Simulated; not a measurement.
# SiBCl: one candidate structure

Where does SiBCl go from the start given, KLiTe type (P4/nmm, No. 129)?

Computed with an electronic-structure code (DFT r2SCAN, scalar-relativistic, plane waves, PAW, unless a step's input says otherwise).

## (1) Starting point

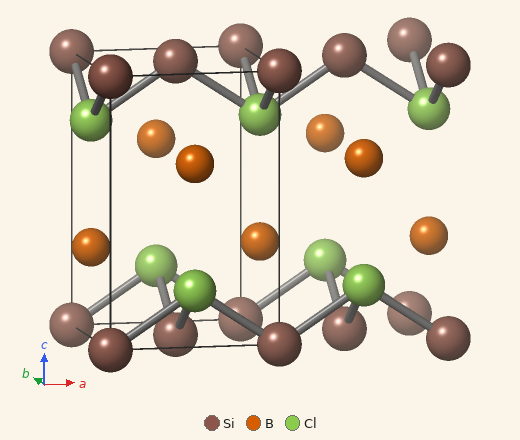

The starting structure, seen slightly off an axis (silicon brown, boron orange, chlorine green). 2×1×1 cells are drawn. Atoms on the faces are drawn again on the opposite ones.

Structure file:

```cif
data_structure
_symmetry_space_group_name_H-M 'P 1'
_symmetry_Int_Tables_number 1
_cell_length_a 3.9470
_cell_length_b 3.9470
_cell_length_c 6.2945
_cell_angle_alpha 90.000
_cell_angle_beta 90.000
_cell_angle_gamma 90.000
_cell_volume 98.06
loop_
_atom_site_label
_atom_site_type_symbol
_atom_site_fract_x
_atom_site_fract_y
_atom_site_fract_z
_atom_site_occupancy
Si1 Si 0.00000 0.00000 0.00000 1
Si2 Si 0.50000 0.50000 0.00000 1
B1 B 0.50000 0.00000 0.67000 1
B2 B 0.00000 0.50000 0.33000 1
Cl1 Cl 0.50000 0.00000 0.20560 1
Cl2 Cl 0.00000 0.50000 0.79440 1
```

## (2) A first look at the start

input.yaml

```yaml
crystal:
  lattice:
    - [3.9469810838, 0.0, 0.0]
    - [0.0, 3.9469810838, 0.0]
    - [0.0, 0.0, 6.2944519577]
  atoms:
    - { symbol: Si, position: [0.0, 0.0, 0.0] }
    - { symbol: Si, position: [0.5, 0.5, 0.0] }
    - { symbol: B, position: [0.5, 0.0, 0.67] }
    - { symbol: B, position: [0.0, 0.5, 0.33] }
    - { symbol: Cl, position: [0.5, 0.0, 0.2056] }
    - { symbol: Cl, position: [0.0, 0.5, 0.7944] }
basis:
  ecutwfc: 500
kpoints:
  mp_grid: { grid: [4, 4, 4] }
hamiltonian:
  xc: r2scan
scf:
  occupations: { method: gaussian, width: 0.1 }
  lower_state_search: "off"
output:
  forces: true
  stress: true
  eigenvalues: true
```

Started as:

```
> dft run input.yaml --threads 1 --pin off --max-ram 2560MiB --backend cpu --events-out ev --progress --plain --runs-dir out
```

Log (excerpt; [...] marks lines left out):

```text
[...]
SCF converged after 8 iterations
Free energy (F): -3743.789242 eV
[...]
E sigma→0 (E₀):  -3743.781823 eV
Entropy (-TS):   -0.014839 eV (-2.473 meV/atom)
Fermi energy:    7.202763 eV
[...]
--- Forces (eV/Å), atoms counted from 1 ---
  atom   1  Si     0.00000000     0.00000000     0.00000000
  atom   2  Si     0.00000000     0.00000000     0.00000000
  atom   3  B      0.00000000     0.00000000     1.30183980
  atom   4  B      0.00000000     0.00000000    -1.30183980
  atom   5  Cl     0.00000000     0.00000000     3.80528520
  atom   6  Cl     0.00000000     0.00000000    -3.80528520
[...]
--- Stress (GPa, compression-positive) ---
       18.822505       0.000000       0.000000
        0.000000      18.822505       0.000000
        0.000000       0.000000       8.337871
  P = ⅓ Tr σ = 15.3276 GPa (153.276 kbar)
--- Band table (eV; the first three rows and the last of 18) ---
  k-point 0: bands = ["-13.0407", "-11.9195", "-3.1045", "-1.4425", "-1.4425", "0.0657", "0.2494", "0.3939", "0.3939", "1.6443", "2.5692", "6.7495", "7.4811", "7.6019", "8.0622", "8.0622", "8.9286", "8.9343", "8.9343", "9.0538"]
[...]
```

Run time: 13 s. Hardware: 1 thread of Arm Neoverse N1, shared host; peak memory 0.53 GiB.

Read-out: pressure 15.3 GPa, largest force 3.81 eV/Å, gap on this mesh none (metal). Stress or forces are large, so a loose relaxation on a coarse mesh comes first.

(Part 1 of 3 ends here.)
